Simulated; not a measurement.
# CH₃FSSeSi: two torsions

A grid of calculations on CH3FSSeSi, SMILES F[SiH]([SeH])C=S, to see where the energy is lowest and how it rises around there.

Computed with an electronic-structure code. Level: RKS CAM-B3LYP-D4/def2-SVP.

### Step 1. The system as given

SMILES `F[SiH]([SeH])C=S`, 8 atoms, charge 0, spin multiplicity 1.

Atoms are counted from 1 here; the program's logs count them from 0.

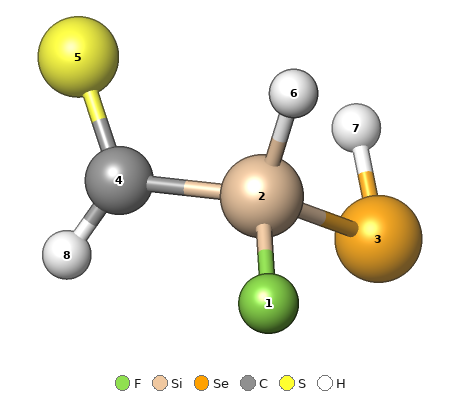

As it starts; fluorine green, silicon light orange, selenium orange, carbon grey, sulfur yellow, hydrogen white; atoms are numbered from 1 in the order of the file.

Geometry (Å):

```xyz
8
charge 0, multiplicity 1
F    -1.3502    1.1605    1.3813
Si   -0.1157    0.6291    0.4410
Se    1.0739   -0.8081    1.7805
C    -0.7458   -0.3882   -1.0103
S     0.1610   -0.4565   -2.3717
H     0.6764    1.7979   -0.0524
H     2.0646   -0.9932    0.6861
H    -1.6720   -0.9987   -0.9102
```

This geometry comes from a loose relaxation at PBE in a small basis, which is not shown.

### Step 2. The minimum at this level

input.yaml

```yaml
crystal:
  periodic: [false, false, false]
  atoms:
    - { symbol: F, position_ang: [-1.35022, 1.160541, 1.381269] }
    - { symbol: Si, position_ang: [-0.115701, 0.629093, 0.440987] }
    - { symbol: Se, position_ang: [1.073888, -0.80813, 1.780503] }
    - { symbol: C, position_ang: [-0.745806, -0.388163, -1.010338] }
    - { symbol: S, position_ang: [0.161006, -0.45646, -2.371687] }
    - { symbol: H, position_ang: [0.676378, 1.797909, -0.052415] }
    - { symbol: H, position_ang: [2.064627, -0.993156, 0.686077] }
    - { symbol: H, position_ang: [-1.671973, -0.998732, -0.910196] }
basis:
  gaussian: { orbitals: def2-SVP }
hamiltonian:
  xc: { name: CAM-B3LYP }
  dispersion: d4
output:
  forces: true
relax:
  f_tol: 0.003
  max_steps: 120
```

Run with:

```
dft run input.yaml --threads 1 --pin off --max-ram 2560MiB --backend cpu --events-out ev --progress --plain --runs-dir out
```

The log of the run:

```text
Warning: RAYON_NUM_THREADS=1 ignored (pool sized by the plan → 1); use --threads N
The last accepted step is kept in <dir> (removed where the run ends without a failure and the disk answers)
Engine: dft, aarch64-unknown-linux-gnu
Functional definition: CAM-B3LYP
  parameter alpha = 0.19
  parameter beta = 0.46
  parameter omega = 0.33/bohr
  parameter ac = 0.81
  exchange = (1 - alpha - beta)*b88_x + beta*b88_x_sr(omega) + alpha*exact_x + beta*exact_x_lr(omega)
  correlation = (1 - ac)*vwn5_c + ac*lyp_c
1141 factors; integrals over basis functions are off by at most 3.3e-4 eV
373 factors; integrals over basis functions are off by at most 7.6e-7 eV
mean field evaluation 1: about -87849.9685 eV, gradient 3.5e1 eV
mean field evaluation 2: about -87848.9154 eV, gradient 4.4e1 eV
mean field evaluation 4: about -87852.3188 eV, gradient 1.3e0 eV
mean field evaluation 8: about -87852.3324 eV, gradient 3.4e-2 eV
mean field evaluation 16: about -87852.3324 eV, gradient 2.2e-4 eV
mean field -87852.33243672 eV, -3228.5136685999 hartree, gradient 5.0e-5 eV, S^2 0.000000; 0 other end points of the search recorded, 0 dependent functions left out
the calculation of the forces begins
reference -87852.33255006 eV, -3228.5136727648 hartree; 41, 41 occupied and 70, 70 virtual orbitals, 1141 factors
relax step   1: F+E_penalty+E_count = -87852.55554756 eV  Δ(F+E_penalty+E_count) = +0.000e0 eV  max|allowed force component| = 7.250e-1 eV/Å  Δτ_max = 0.0000 Å  (31 SCF iters, accepted)
these checks for a lower state are left out or cut short: starts, cluster_reference, orbital_swaps, neighbouring_geometries, increment
1141 factors; integrals over basis functions are off by at most 3.2e-4 eV
373 factors; integrals over basis functions are off by at most 7.7e-7 eV
mean field -87852.36352152 eV, -3228.5148109452 hartree, gradient 2.0e-5 eV, S^2 0.000000; 0 other end points of the search recorded, 0 dependent functions left out
the calculation of the forces begins
reference -87852.36363490 eV, -3228.5148151118 hartree; 41, 41 occupied and 70, 70 virtual orbitals, 1141 factors
relax step   2: F+E_penalty+E_count = -87852.58624209 eV  Δ(F+E_penalty+E_count) = -3.069e-2 eV  max|allowed force component| = 3.250e-1 eV/Å  Δτ_max = 0.0383 Å  (38 SCF iters, accepted)
these checks for a lower state are left out or cut short: starts, cluster_reference, orbital_swaps, neighbouring_geometries, increment
1141 factors; integrals over basis functions are off by at most 3.3e-4 eV
373 factors; integrals over basis functions are off by at most 7.6e-7 eV
mean field evaluation 32: about -87852.3620 eV, gradient 1.7e-5 eV
mean field -87852.36198684 eV, -3228.5147545465 hartree, gradient 1.7e-5 eV, S^2 0.000000; 0 other end points of the search recorded, 0 dependent functions left out
the calculation of the forces begins
reference -87852.36210020 eV, -3228.5147587126 hartree; 41, 41 occupied and 70, 70 virtual orbitals, 1141 factors
relax step   3: F+E_penalty+E_count = -87852.58406792 eV  Δ(F+E_penalty+E_count) = +2.174e-3 eV  max|allowed force component| = 2.596e-1 eV/Å  Δτ_max = 0.0477 Å  (37 SCF iters, rejected (line search))
these checks for a lower state are left out or cut short: starts, cluster_reference, orbital_swaps, neighbouring_geometries, increment
1141 factors; integrals over basis functions are off by at most 3.3e-4 eV
373 factors; integrals over basis functions are off by at most 7.7e-7 eV
mean field -87852.36958319 eV, -3228.5150337073 hartree, gradient 8.1e-5 eV, S^2 0.000000; 0 other end points of the search recorded, 0 dependent functions left out
the calculation of the forces begins
reference -87852.36969656 eV, -3228.5150378735 hartree; 41, 41 occupied and 70, 70 virtual orbitals, 1141 factors
relax step   4: F+E_penalty+E_count = -87852.59221472 eV  Δ(F+E_penalty+E_count) = -5.973e-3 eV  max|allowed force component| = 1.179e-1 eV/Å  Δτ_max = 0.0234 Å  (34 SCF iters, accepted)
these checks for a lower state are left out or cut short: starts, cluster_reference, orbital_swaps, neighbouring_geometries, increment
1141 factors; integrals over basis functions are off by at most 3.3e-4 eV
373 factors; integrals over basis functions are off by at most 7.8e-7 eV
mean field -87852.37025826 eV, -3228.5150585158 hartree, gradient 8.0e-5 eV, S^2 0.000000; 0 other end points of the search recorded, 0 dependent functions left out
the calculation of the forces begins
reference -87852.37037167 eV, -3228.5150626836 hartree; 41, 41 occupied and 70, 70 virtual orbitals, 1141 factors
relax step   5: F+E_penalty+E_count = -87852.59269684 eV  Δ(F+E_penalty+E_count) = -4.821e-4 eV  max|allowed force component| = 3.816e-2 eV/Å  Δτ_max = 0.0152 Å  (33 SCF iters, accepted)
these checks for a lower state are left out or cut short: starts, cluster_reference, orbital_swaps, neighbouring_geometries, increment
1141 factors; integrals over basis functions are off by at most 3.3e-4 eV
373 factors; integrals over basis functions are off by at most 7.8e-7 eV
mean field -87852.37065966 eV, -3228.5150732669 hartree, gradient 8.0e-5 eV, S^2 0.000000; 0 other end points of the search recorded, 0 dependent functions left out
the calculation of the forces begins
reference -87852.37077307 eV, -3228.5150774345 hartree; 41, 41 occupied and 70, 70 virtual orbitals, 1141 factors
relax step   6: F+E_penalty+E_count = -87852.59293594 eV  Δ(F+E_penalty+E_count) = -2.391e-4 eV  max|allowed force component| = 2.939e-2 eV/Å  Δτ_max = 0.0134 Å  (35 SCF iters, accepted)
these checks for a lower state are left out or cut short: starts, cluster_reference, orbital_swaps, neighbouring_geometries, increment
1141 factors; integrals over basis functions are off by at most 3.3e-4 eV
373 factors; integrals over basis functions are off by at most 7.8e-7 eV
mean field -87852.37096079 eV, -3228.5150843331 hartree, gradient 8.1e-5 eV, S^2 0.000000; 0 other end points of the search recorded, 0 dependent functions left out
the calculation of the forces begins
reference -87852.37107417 eV, -3228.5150885000 hartree; 41, 41 occupied and 70, 70 virtual orbitals, 1141 factors
relax step   7: F+E_penalty+E_count = -87852.59306219 eV  Δ(F+E_penalty+E_count) = -1.263e-4 eV  max|allowed force component| = 1.777e-2 eV/Å  Δτ_max = 0.0139 Å  (34 SCF iters, accepted)
these checks for a lower state are left out or cut short: starts, cluster_reference, orbital_swaps, neighbouring_geometries, increment
1141 factors; integrals over basis functions are off by at most 3.3e-4 eV
373 factors; integrals over basis functions are off by at most 7.8e-7 eV
mean field -87852.37097988 eV, -3228.5150850347 hartree, gradient 2.4e-5 eV, S^2 0.000000; 0 other end points of the search recorded, 0 dependent functions left out
the calculation of the forces begins
reference -87852.37109327 eV, -3228.5150892016 hartree; 41, 41 occupied and 70, 70 virtual orbitals, 1141 factors
relax step   8: F+E_penalty+E_count = -87852.59306865 eV  Δ(F+E_penalty+E_count) = -6.457e-6 eV  max|allowed force component| = 8.235e-3 eV/Å  Δτ_max = 0.0009 Å  (26 SCF iters, accepted)
these checks for a lower state are left out or cut short: starts, cluster_reference, orbital_swaps, neighbouring_geometries, increment
1141 factors; integrals over basis functions are off by at most 3.3e-4 eV
373 factors; integrals over basis functions are off by at most 7.8e-7 eV
mean field -87852.37098710 eV, -3228.5150853000 hartree, gradient 3.6e-5 eV, S^2 0.000000; 0 other end points of the search recorded, 0 dependent functions left out
the calculation of the forces begins
reference -87852.37110048 eV, -3228.5150894669 hartree; 41, 41 occupied and 70, 70 virtual orbitals, 1141 factors
relax step   9: F+E_penalty+E_count = -87852.59307108 eV  Δ(F+E_penalty+E_count) = -2.425e-6 eV  max|allowed force component| = 1.271e-3 eV/Å  Δτ_max = 0.0018 Å  (25 SCF iters, accepted)
1141 factors; integrals over basis functions are off by at most 3.3e-4 eV
373 factors; integrals over basis functions are off by at most 7.8e-7 eV
mean field evaluation 64: about -87848.9403 eV, gradient 4.4e1 eV
mean field -87852.37098710 eV, -3228.5150853000 hartree, gradient 3.6e-5 eV, S^2 0.000000; 1 other end points of the search recorded, 0 dependent functions left out
the calculation of the forces begins
reference -87852.37110048 eV, -3228.5150894669 hartree; 41, 41 occupied and 70, 70 virtual orbitals, 1141 factors
Total energy: -87852.59318446 eV, -3228.5232509026 hartree
Atom 0 at    -1.342579     1.117058     1.339542 Å, force    -0.000176     0.000398     0.000192 eV/Å
Atom 1 at    -0.097201     0.610492     0.435698 Å, force     0.000158    -0.001271     0.000275 eV/Å
Atom 2 at     1.089867    -0.765805     1.799729 Å, force     0.000093     0.000148    -0.000175 eV/Å
Atom 3 at    -0.740660    -0.377134    -1.021029 Å, force     0.000581     0.000900     0.000139 eV/Å
Atom 4 at     0.095979    -0.435841    -2.401634 Å, force     0.000290    -0.000243    -0.000995 eV/Å
Atom 5 at     0.668897     1.778813    -0.043691 Å, force    -0.000573    -0.000234    -0.000184 eV/Å
Atom 6 at     2.081300    -1.014080     0.742524 Å, force    -0.000251     0.000114     0.000188 eV/Å
Atom 7 at    -1.663403    -0.970602    -0.906937 Å, force    -0.000122     0.000188     0.000559 eV/Å
Dipole moment:     0.075179    -0.060754    -0.104443 e Å
```

Wall time 85 s (1 thread of Arm Neoverse V1, shared host); peak memory 0.34 GiB.

The steps of the relaxation: (the energy doesn't fall at every step)

```
step  energy from step 1 (eV)  largest force component (eV/Å)
   1                   0.0000                          0.7250
   2                  -0.0307                          0.3250
   3                  -0.0285                          0.2596
   4                  -0.0367                          0.1179
   5                  -0.0371                          0.0382
   6                  -0.0374                          0.0294
   7                  -0.0375                          0.0178
   8                  -0.0375                          0.0082
   9                  -0.0375                          0.0013
```

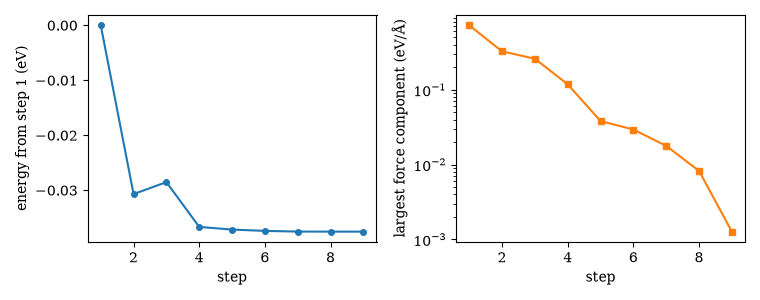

Energy and force, step by step.

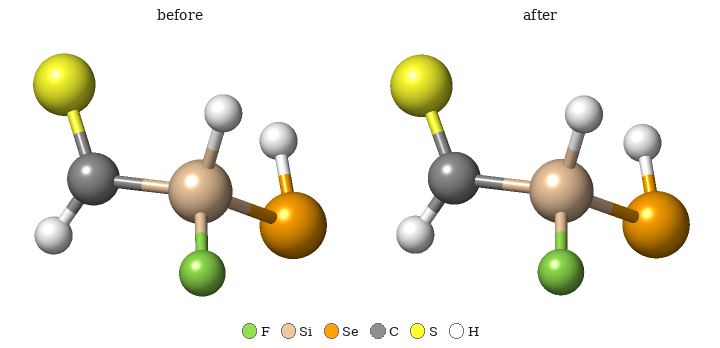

Before and after, at one scale.

Close pairs (by a distance rule), those that changed most:

```
   bond  before (Å)  after (Å)  change (Å)
Si2–Se3       2.297      2.272      -0.024
  C4–S5       1.637      1.615      -0.022
 F1–Si2       1.640      1.620      -0.020
 Si2–H6       1.496      1.477      -0.019
 Se3–H7       1.488      1.470      -0.017
  C4–H8       1.114      1.103      -0.011
 Si2–C4       1.881      1.874      -0.007
```

### Step 3. Setting up the map

First coordinate, dihedral C4–Si2–Se3–H7: 9 values from −180 to 140 °, periodic. Second coordinate, dihedral Se3–Si2–C4–S5: 9 values from −180 to 140 °, periodic.

Nothing else is relaxed (all other coordinates rigid). Energies count from the relaxed molecule at the same level. Points are written as (first, second).

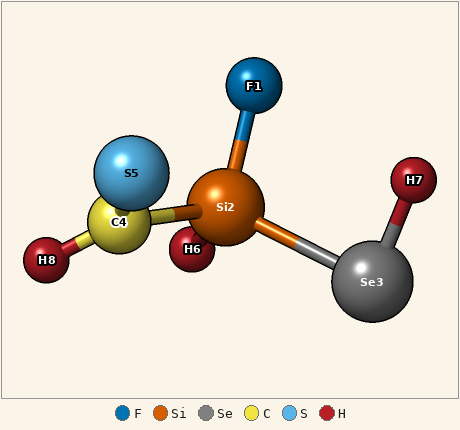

The geometry at (−100°, 60°).

Below, 3 of the grid's runs; all are launched alike.

(Part 1 of 2 ends here.)
